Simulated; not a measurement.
**Geometry relaxation of WH$_{2}$ClOF$_{5}$ (part 1 of 2)**

System: WH$_{2}$ClOF$_{5}$.
Method: RKS B3LYP-D4/def2-SVP.

The input holds or restrains some coordinates. It belongs to a series of runs on one base structure; here: pulled along the bonds that form and break, towards end B. Figures and captions count atoms from 1; the log counts them from 0 in places.

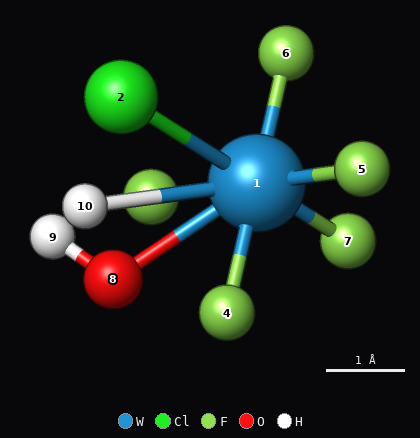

Fig. 1: The input geometry (ball-and-stick view, seen at a tilt; atoms are numbered from 1 in the order of the input). Sticks mark near contacts.

Input
```yaml
crystal:
  periodic: [false, false, false]
  atoms:
    - { symbol: W, position_ang: [0.0, 0.0, 0.0] }
    - { symbol: Cl, position_ang: [0.0, 0.0, 2.74] }
    - { symbol: F, position_ang: [1.85, 0.0, 0.0] }
    - { symbol: F, position_ang: [0.0, 1.85, 0.0] }
    - { symbol: F, position_ang: [-1.85, 0.0, 0.0] }
    - { symbol: F, position_ang: [0.0, -1.85, 0.0] }
    - { symbol: F, position_ang: [0.0, 0.0, -1.85] }
    - { symbol: O, position_ang: [1.4721, 1.5335, 0.7063] }
    - { symbol: H, position_ang: [2.2027, 1.0805, 1.2365] }
    - { symbol: H, position_ang: [1.039, 1.0824, 1.9242] }
basis:
  gaussian: { orbitals: def2-SVP }
hamiltonian:
  xc: b3lyp
  dispersion: d4
relax:
  f_tol: 0.15
  max_steps: 25
  restrain:
    - { distance: [0, 7], at: 1.94, k: 30.0 }
    - { distance: [9, 1], at: 1.37, k: 30.0 }
    - { distance: [0, 1], at: 3.59, k: 30.0 }
    - { distance: [9, 7], at: 2.21, k: 30.0 }
output:
  orbitals: {}
```

Machine: 4 threads of Arm Neoverse N1, 24 GiB of memory available, shared host.

Launch command:
```bash
dft run input.yaml --threads 4 --pin off --max-ram 5120MiB --backend cpu --events-out ev --progress --plain --runs-dir out
```

The program's output
```
The last accepted step is kept in [file] (removed where the run ends without a failure and the disk answers)
Engine: dft, aarch64-unknown-linux-gnu
Functional definition: B3LYP
  parameter a0 = 0.2
  parameter ax = 0.72
  parameter ac = 0.81
  exchange = (1 - a0 - ax)*slater_x + ax*b88_x + a0*exact_x
  correlation = (1 - ac)*vwn_rpa_c + ac*lyp_c
1463 factors; integrals over basis functions are off by at most 3.6e-4 eV
mean field evaluation 1: about -29973.8403 eV, gradient 1.1e2 eV
mean field evaluation 2: about -29620.9281 eV, gradient 3.7e2 eV
mean field evaluation 4: about -29985.5474 eV, gradient 7.5e1 eV
mean field evaluation 8: about -29995.5290 eV, gradient 7.0e-1 eV
mean field evaluation 16: about -29995.6561 eV, gradient 1.4e-2 eV
mean field -29995.65605147 eV, -1102.3200281055 hartree, gradient 6.3e-5 eV, S^2 0.000000; 0 other end points of the search recorded, 0 dependent functions left out
the calculation of the forces begins
reference -29995.65637163 eV, -1102.3200398712 hartree; 43, 43 occupied and 101, 101 virtual orbitals, 1463 factors
relax step   1: F+E_penalty+E_count = -29996.11684459 eV  Δ(F+E_penalty+E_count) = +0.000e0 eV  max|allowed force component| = 1.379e1 eV/Å  E_restraint = 24.50672871 eV  max|allowed force component, restraints' pulls added| = 2.609e1 eV/Å  Δτ_max = 0.0000 Å  (41 SCF iters, accepted)
  distance W 0 - O 7 = 2.2400 Å
  distance H 9 - Cl 1 = 1.7078 Å
  distance W 0 - Cl 1 = 2.7400 Å
  distance H 9 - O 7 = 1.3691 Å
these checks for a lower state are left out or cut short: starts, cluster_reference, orbital_swaps, neighbouring_geometries, increment
1463 factors; integrals over basis functions are off by at most 2.8e-4 eV
mean field evaluation 32: about -29997.4561 eV, gradient 1.4e-3 eV
mean field -29997.45606898 eV, -1102.3861775289 hartree, gradient 2.1e-5 eV, S^2 0.000000; 0 other end points of the search recorded, 0 dependent functions left out
[... from here on the field's lines of each further geometry are left out, up to the last ...]
relax step   2: F+E_penalty+E_count = -29997.90313530 eV  Δ(F+E_penalty+E_count) = -1.786e0 eV  max|allowed force component| = 9.031e0 eV/Å  E_restraint = 12.31739607 eV  max|allowed force component, restraints' pulls added| = 1.913e1 eV/Å  Δτ_max = 0.1947 Å  (52 SCF iters, accepted)
relax step   3: F+E_penalty+E_count = -29999.37200437 eV  Δ(F+E_penalty+E_count) = -1.469e0 eV  max|allowed force component| = 7.010e0 eV/Å  E_restraint = 4.53020741 eV  max|allowed force component, restraints' pulls added| = 1.048e1 eV/Å  Δτ_max = 0.1949 Å  (48 SCF iters, accepted)
relax step   4: F+E_penalty+E_count = -30001.58937324 eV  Δ(F+E_penalty+E_count) = -2.217e0 eV  max|allowed force component| = 3.379e0 eV/Å  E_restraint = 0.62338507 eV  max|allowed force component, restraints' pulls added| = 4.502e0 eV/Å  Δτ_max = 0.1939 Å  (42 SCF iters, accepted)
relax step   5: F+E_penalty+E_count = -30002.88934696 eV  Δ(F+E_penalty+E_count) = -1.300e0 eV  max|allowed force component| = 2.598e0 eV/Å  E_restraint = 0.04077185 eV  max|allowed force component, restraints' pulls added| = 2.154e0 eV/Å  Δτ_max = 0.1990 Å  (39 SCF iters, accepted)
relax step   6: F+E_penalty+E_count = -30003.27268737 eV  Δ(F+E_penalty+E_count) = -3.833e-1 eV  max|allowed force component| = 1.879e0 eV/Å  E_restraint = 0.01937664 eV  max|allowed force component, restraints' pulls added| = 1.710e0 eV/Å  Δτ_max = 0.2000 Å  (40 SCF iters, accepted)
relax step   7: F+E_penalty+E_count = -30003.68152171 eV  Δ(F+E_penalty+E_count) = -4.088e-1 eV  max|allowed force component| = 1.293e0 eV/Å  E_restraint = 0.01224576 eV  max|allowed force component, restraints' pulls added| = 1.287e0 eV/Å  Δτ_max = 0.2000 Å  (39 SCF iters, accepted)
relax step   8: F+E_penalty+E_count = -30004.04628026 eV  Δ(F+E_penalty+E_count) = -3.648e-1 eV  max|allowed force component| = 1.144e0 eV/Å  E_restraint = 0.01359201 eV  max|allowed force component, restraints' pulls added| = 7.682e-1 eV/Å  Δτ_max = 0.1954 Å  (38 SCF iters, accepted)
relax step   9: F+E_penalty+E_count = -30004.24913858 eV  Δ(F+E_penalty+E_count) = -2.029e-1 eV  max|allowed force component| = 1.409e0 eV/Å  E_restraint = 0.01645560 eV  max|allowed force component, restraints' pulls added| = 9.137e-1 eV/Å  Δτ_max = 0.1972 Å  (38 SCF iters, accepted)
relax step  10: F+E_penalty+E_count = -30004.40422576 eV  Δ(F+E_penalty+E_count) = -1.551e-1 eV  max|allowed force component| = 1.450e0 eV/Å  E_restraint = 0.02591413 eV  max|allowed force component, restraints' pulls added| = 9.996e-1 eV/Å  Δτ_max = 0.1936 Å  (39 SCF iters, accepted)
relax step  11: F+E_penalty+E_count = -30004.54745882 eV  Δ(F+E_penalty+E_count) = -1.432e-1 eV  max|allowed force component| = 1.429e0 eV/Å  E_restraint = 0.02859770 eV  max|allowed force component, restraints' pulls added| = 1.318e0 eV/Å  Δτ_max = 0.1947 Å  (39 SCF iters, accepted)
relax step  12: F+E_penalty+E_count = -30004.70485698 eV  Δ(F+E_penalty+E_count) = -1.574e-1 eV  max|allowed force component| = 1.227e0 eV/Å  E_restraint = 0.03713325 eV  max|allowed force component, restraints' pulls added| = 5.883e-1 eV/Å  Δτ_max = 0.2000 Å  (39 SCF iters, accepted)
relax step  13: F+E_penalty+E_count = -30004.75479799 eV  Δ(F+E_penalty+E_count) = -4.994e-2 eV  max|allowed force component| = 1.111e0 eV/Å  E_restraint = 0.04090697 eV  max|allowed force component, restraints' pulls added| = 3.779e-1 eV/Å  Δτ_max = 0.2000 Å  (38 SCF iters, accepted)
relax step  14: F+E_penalty+E_count = -30004.73955889 eV  Δ(F+E_penalty+E_count) = +1.524e-2 eV  max|allowed force component| = 1.235e0 eV/Å  E_restraint = 0.03167989 eV  max|allowed force component, restraints' pulls added| = 5.910e-1 eV/Å  Δτ_max = 0.1280 Å  (34 SCF iters, rejected (line search))
the calculation of the forces begins
reference -30004.33678757 eV, -1102.6390392732 hartree; 43, 43 occupied and 101, 101 virtual orbitals, 1469 factors
relax step  15: F+E_penalty+E_count = -30004.76505458 eV  Δ(F+E_penalty+E_count) = -1.026e-2 eV  max|allowed force component| = 1.091e0 eV/Å  E_restraint = 0.04294749 eV  max|allowed force component, restraints' pulls added| = 1.469e-1 eV/Å  Δτ_max = 0.0640 Å  (35 SCF iters, accepted)
  distance W 0 - O 7 = 1.9072 Å
  distance H 9 - Cl 1 = 1.3316 Å
  distance W 0 - Cl 1 = 3.6077 Å
  distance H 9 - O 7 = 2.2107 Å
1469 factors; integrals over basis functions are off by at most 9.1e-4 eV
mean field evaluation 160: about -30004.3365 eV, gradient 4.6e-5 eV
```

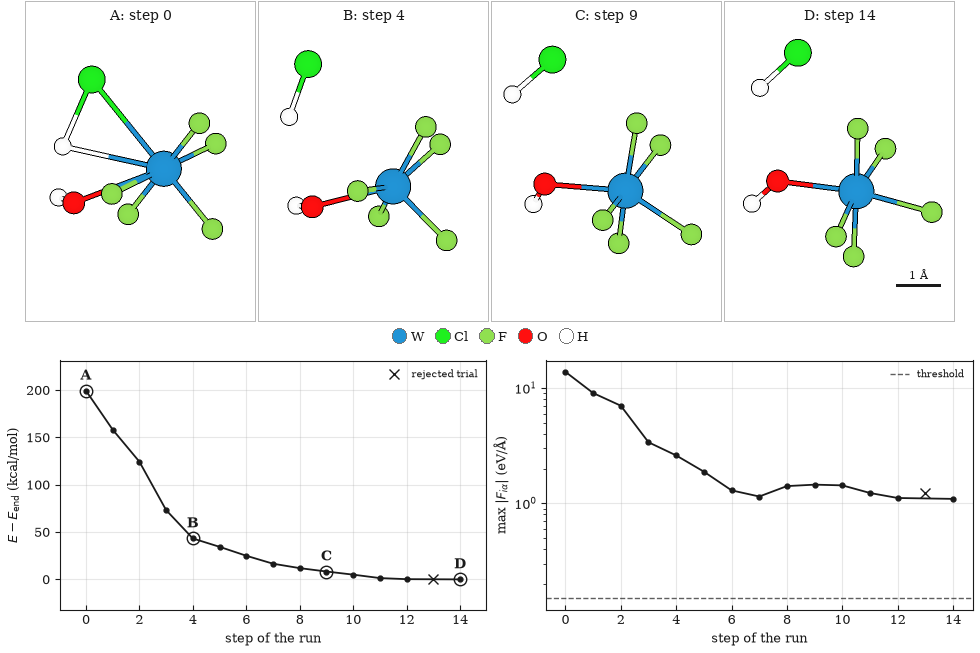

Fig. 2: Frames of the restrained relaxation (ball-and-stick view, seen at a tilt) above the curves, on which the letters mark them (the first geometry is step 0 here and step 1 in the log).

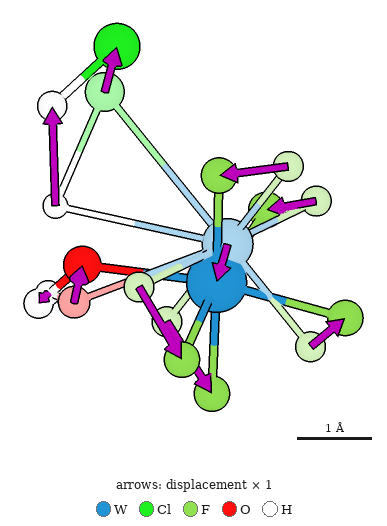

Fig. 3: Start (faint) and end (solid) with the displacements as pink arrows, at true length (ball-and-stick view, seen at a tilt). The two geometries are laid on each other by the best rigid fit. H10 moves most after the best rigid fit: 1.37 Å. By element the largest moves are H 1.37 Å, F 1.18 Å, Cl 0.68 Å, O 0.61 Å, W 0.55 Å. Among the contacts that change: W1–Cl2 2.740 → 3.608 Å, W1–H10 2.440 → 3.303 Å, Cl2–H10 1.708 → 1.332 Å, W1–O8 2.240 → 1.907 Å. New bonds form: Cl2–H10 (1.71 → 1.33 Å). Bonds break: W1–Cl2 (2.74 → 3.61 Å). Among the angles that change: F7–W1–O8 108.4° → 171.5°, F4–W1–O8 46.8° → 91.4°, F6–W1–O8 133.2° → 95.3°. The energy falls by 199.4 kcal/mol in 14 geometry steps. Largest force component: 14 eV/Å at the start, 1.1 eV/Å at the end. The line search rejected the trial step at point 13 (counted from 0) and went back. (Atoms are counted from 1 in the order of the input.)

```
mean field -30004.33645367 eV, -1102.6390270026 hartree, gradient 1.6e-5 eV, S^2 0.000000; 1 other end points of the search recorded, 0 dependent functions left out
the calculation of the forces begins
reference -30004.33678757 eV, -1102.6390392732 hartree; 43, 43 occupied and 101, 101 virtual orbitals, 1469 factors
Total energy: -30004.76538848 eV, -1102.6547900663 hartree
Atom 0 at     0.305297     0.281547    -0.307837 Å, force     0.767371     0.485817     0.099161 eV/Å
Atom 1 at    -0.187204    -0.400695     3.200323 Å, force     0.306616     0.977465     0.300593 eV/Å
Atom 2 at     1.920492     0.030721    -1.214007 Å, force    -0.024576     0.000980     0.017328 eV/Å
Atom 3 at     0.090014     1.912027    -1.183507 Å, force    -0.011455    -0.010073     0.016305 eV/Å
Atom 4 at    -1.291184     0.599590     0.558630 Å, force    -0.061861     0.026082     0.053991 eV/Å
Atom 5 at     0.424589    -1.430059     0.385428 Å, force    -0.013822     0.006811     0.004593 eV/Å
Atom 6 at    -0.508627    -0.485595    -1.791697 Å, force     0.004418     0.012846     0.013365 eV/Å
Atom 7 at     1.368447     1.096194     1.049936 Å, force    -0.494227    -0.421560    -0.752425 eV/Å
Atom 8 at     2.320969     1.268495     1.110076 Å, force    -0.077047     0.012588    -0.000797 eV/Å
Atom 9 at     0.271007     0.824175     2.949654 Å, force    -0.395417    -1.090957     0.247886 eV/Å
Dipole moment:     0.493325     0.379785     0.328176 e Å
```

Trajectory as extended XYZ (Å, eV, eV/Å), 15 frames, from step=1 to step=15
```
10
Properties=species:S:1:pos:R:3:forces:R:3 step=1 energy=-29996.11685
W     0.0000    0.0000    0.0000    1.0498   1.9276   1.1421
Cl    0.0000    0.0000    2.7400    0.4641   0.3920  -1.8637
F     1.8500    0.0000    0.0000    3.0111 -10.5709  -5.9056
F     0.0000    1.8500    0.0000  -10.4598   2.6550  -5.7925
F    -1.8500    0.0000    0.0000   -0.0680  -0.0677   0.3498
F     0.0000   -1.8500    0.0000   -0.0198  -0.3135   0.3159
F     0.0000    0.0000   -1.8500    0.0564   0.0254   0.2374
O     1.4721    1.5335    0.7063    5.5255   3.5229  13.7922
H     2.2027    1.0805    1.2365    1.1708   1.1645  -1.0773
H     1.0390    1.0824    1.9242   -0.7299   1.2646  -1.1984
10
Properties=species:S:1:pos:R:3:forces:R:3 step=2 energy=-29997.90314
W     0.0472    0.0529   -0.1108    1.2585   1.8221   3.5552
Cl    0.0369    0.0376    2.8946    1.0811   1.0779  -2.0297
F     1.8849   -0.0901   -0.0585    2.5223  -8.4653  -4.1835
F    -0.0838    1.8825   -0.0572   -7.9518   2.1187  -3.9839
F    -1.8365    0.0016    0.0009    0.9402  -0.1210   0.3793
F     0.0017   -1.8368    0.0006   -0.0842   0.9616   0.3761
F     0.0014    0.0012   -1.8813    0.1726   0.1073  -2.1185
O     1.4981    1.5453    0.6680    3.0928   1.5995   9.0315
H     2.2151    1.0915    1.2194    0.1223   1.0653  -1.2725
H     0.9488    1.0107    2.0812   -1.1537  -0.1662   0.2462
10
Properties=species:S:1:pos:R:3:forces:R:3 step=3 energy=-29999.37200
W     0.1117    0.1221   -0.1864    0.5882   0.6674   4.4937
Cl    0.0631    0.0655    3.0200    1.0377   1.0558  -1.6511
F     1.9203   -0.1886   -0.1006    2.1758  -7.0102  -2.7685
F    -0.1711    1.9134   -0.0959   -6.2131   2.0253  -2.6171
F    -1.8091    0.0002    0.0072    1.8801   0.0292   0.3378
F     0.0008   -1.8074    0.0071    0.0370   1.9736   0.3578
F     0.0055    0.0042   -1.9216    0.3014   0.1962  -3.3023
O     1.5225    1.5463    0.5892    1.6222   0.7908   5.8187
H     2.2059    1.1059    1.1984   -0.3487   0.8697  -1.6599
H     0.8643    0.9346    2.2395   -1.0805  -0.5977   0.9907
```

Cost: the B3LYP-D4/def2-SVP relaxation behind this (10 atoms in its input) took 1.7 min (wall time) on 4 threads of Arm Neoverse N1. The machine was shared with other jobs. The program was a development build.
